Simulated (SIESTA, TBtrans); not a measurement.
# two Na(110) faces with their outer planes 2.6 Å apart: electron transport, first of a series, part 4 of 4

Aim: the trend of the conductance over a series that starts from two Na(110) faces with their outer planes 2.6 Å apart. The current runs along the third cell vector; the first and last atoms are layers of the leads.

SIESTA 5.4.2 and TBtrans 5.4.2; PBE, numerical atomic orbitals (SZP), PseudoDojo norm-conserving files converted to PSML; Green functions with half-infinite leads (the session's first sound run).

So far, transmission at the Fermi level: step 4 (T(E) at 0 V, case gap 2.6 Å) 0.828; step 6 (another cell, case gap 3.1 Å) 0.857; step 8 (another cell, case gap 3.6 Å) 0.749; step 10 (another cell, case gap 4.1 Å) 0.604; step 12 (another cell, case gap 4.6 Å) 0.458.

## (14) Transmission at zero bias, case gap 5.2 Å

This step: PBE, numerical atomic orbitals (SZP), PseudoDojo norm-conserving files converted to PSML; Hamiltonian of the periodic cell between leads' self-energies (TBtrans 5.4.2).

TBT.fdf reads:

```
TS.Voltage 0 eV
TBT.HS DEV.TSHS
%block TBT.k
  12 0 0 0.0
  0 14 0 0.0
  0 0 1 0.0
%endblock TBT.k
%block TBT.Contour.line
  from -1.02 eV to 1.02 eV
  delta 0.04 eV
  method mid-rule
%endblock TBT.Contour.line
TBT.T.Bulk true
TBT.DOS.Gf true
TBT.T.Eig 0
TBT.Elecs.Eta 0.0001 eV
%include DEV.fdf
```

Launch:

```bash
$ OMP_NUM_THREADS=1 mpirun -n 2 tbtrans TBT.fdf > s5.tbt0.out
```

The program printed:

```text
[set-up: chosen lines alone; mixer, timer, moment and ruler lines and repeats of a warning are left out throughout]
                           *  WELCOME TO TBtrans  *
reinit: Reading from file TBT.fdf
reinit: System Label: DEV
tbt: Number of transport k-points = 86
tbt: Electronic temperature (reference)             =  300.0000 K
tbt: No applied bias
tbt:           >> Electrodes <<
tbt: >> Left
tbt:   Chemical shift                               =    0.000000 eV
tbt:   Electronic temperature                       =  300.000000 K
[...]
tbt:   Chemical shift                               =    0.000000 eV
tbt:   Electronic temperature                       =  300.000000 K
tbt:   Electrode self-energy imaginary Eta          =  0.1000E-03 eV
ts:              >> TBtrans contour <<
 Left principal cell is perfect!
 Right principal cell is perfect!
Region (4): [A]-device
  [ 5 -- 8 ]
  [ 1 -- 4 ]
  [ 5 -- 6 ]
  [ 9 -- 12 ]
  [ 7 -- 8 ]
Region (3): [TRI] device region
tbt: [memory] sum of electrode and sparse: 848.875 kB
tbt: Estimated file size of DEV.TBT.nc: 1.663 MB
[...]
Currents (ensure entire Fermi function window):
Left -> Right, V [V] / I [A]:  0.00000     V /  0.00000     A
Left -> Right, V [V] / P [W]:  0.00000     V /  0.00000     W
```

Run time: 12 s. Hardware: 2 MPI ranks of Arm Neoverse V1, shared host; peak memory 0.2 GiB.

One spin. The transmission by energy, zero at the Fermi level:

```csv
energy (eV),transmission
-1.000,0.125
-0.920,0.136
-0.800,0.153
-0.720,0.165
-0.600,0.184
-0.520,0.198
-0.400,0.220
-0.320,0.235
-0.200,0.260
-0.120,0.277
0.000,0.305
0.120,0.334
0.200,0.354
0.320,0.384
0.400,0.404
0.480,0.425
0.600,0.454
0.720,0.475
0.800,0.474
0.880,0.470
1.000,0.451
```

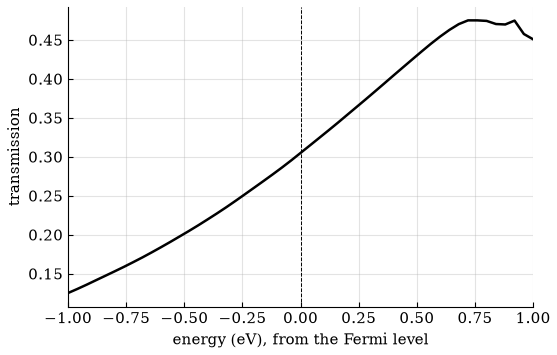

Transmission against energy.

The conductance is 0.305 G0, 0.37 times that of the case gap 2.6 Å. Per area that is a resistance of 0.00528 Ω µm², or 3.40 fΩ m² once the contact resistance of the lead's 0.8590 channels (thermal mean) is taken off.

## (15) The series together

The series side by side:

```csv
case,conductance (G₀),thermopower (μV/K)
gap 2.6 Å,0.8251,-2.981
gap 3.1 Å,0.8528,-2.810
gap 3.6 Å,0.7477,-3.005
gap 4.1 Å,0.6034,-3.359
gap 4.6 Å,0.4577,-4.162
gap 5.2 Å,0.3050,-5.693
```

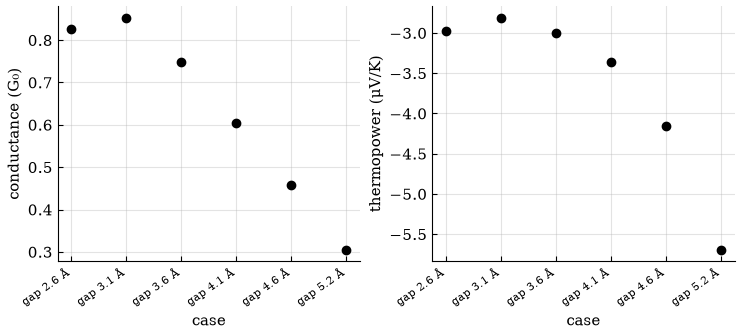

The series as plots.

The runs together. Transmission against energy, zero at the Fermi level:

```csv
energy (eV),gap 2.6 Å,gap 3.1 Å,gap 3.6 Å,gap 4.1 Å,gap 4.6 Å,gap 5.2 Å
-1.000,0.558,0.584,0.487,0.357,0.236,0.125
-0.800,0.613,0.633,0.542,0.406,0.275,0.153
-0.600,0.657,0.679,0.587,0.451,0.316,0.184
-0.400,0.710,0.737,0.638,0.500,0.360,0.220
-0.200,0.775,0.798,0.697,0.552,0.408,0.260
0.000,0.828,0.857,0.749,0.604,0.458,0.305
0.200,0.871,0.894,0.799,0.656,0.509,0.354
0.400,0.913,0.940,0.842,0.704,0.560,0.404
0.600,0.982,1.01,0.901,0.754,0.608,0.454
0.720,1.02,1.06,0.934,0.777,0.628,0.475
0.800,1.01,1.05,0.921,0.767,0.624,0.474
1.000,0.870,0.903,0.807,0.692,0.578,0.451
```

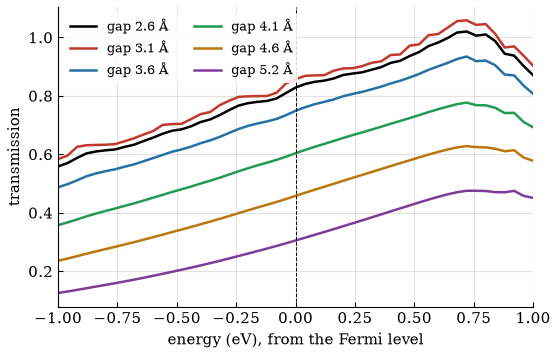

Transmission against energy.

## (16) Trend over the series

This step: conductance over a series of junctions (SIESTA post-processed).

The members are gathered to read the trend.

Conductance against gap:

```csv
gap (Å),"conductance (G0 = 2e²/h, a cell)"
2.60,0.825
3.10,0.853
3.60,0.748
4.10,0.603
4.60,0.458
5.20,0.305
```

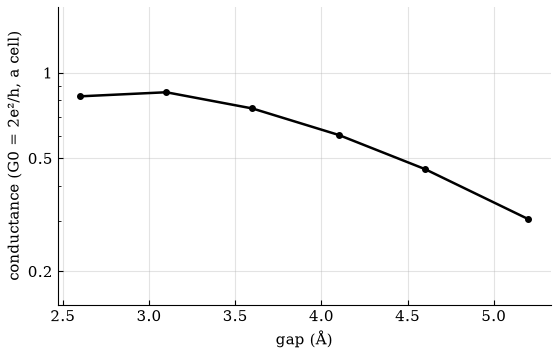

Conductance, plotted against gap.

## (17) What came out

```json
{
 "conductance, gap 2.6 Å": "0.825 G₀",
 "conductance, gap 5.2 Å": "0.305 G₀"
}
```

In words: The conductance goes from 0.825 to 0.305 G0 as the gap goes from 2.6 to 5.2 Å, not monotonically: its largest value, 0.853 G0, lies at 3.1 and its least, 0.305 G0, at 5.2. Even the widest spacing passes over 30 % of the lead's channels, so this range is contact, not tunnelling. In the case gap 2.6 Å the junction passes 96 % of what the lead's channels allow, close to ballistic. The geometry stands as built, unrelaxed. The transverse mesh and the energy step were not refined, so the conductance is not shown to be converged. Of the session's 22 records, 8 are not shown: repeated electrode runs and relaxations, cycles of the same form as earlier ones, some side tests of settings, or summaries that rest on unsound runs.

[Logs are printed without paths, hosts, clocks, repeated set-up lines and the standing remarks that a program may print on its own settings, such as how far it seeks lower states.]

[Hosts, paths, dates, database ids (printed as entryN), source tags and the programs' standing remarks are cut or masked in the printed files.]

[The hand estimate by Mott's formula is printed only where it lies within 25 % of the full integral.]
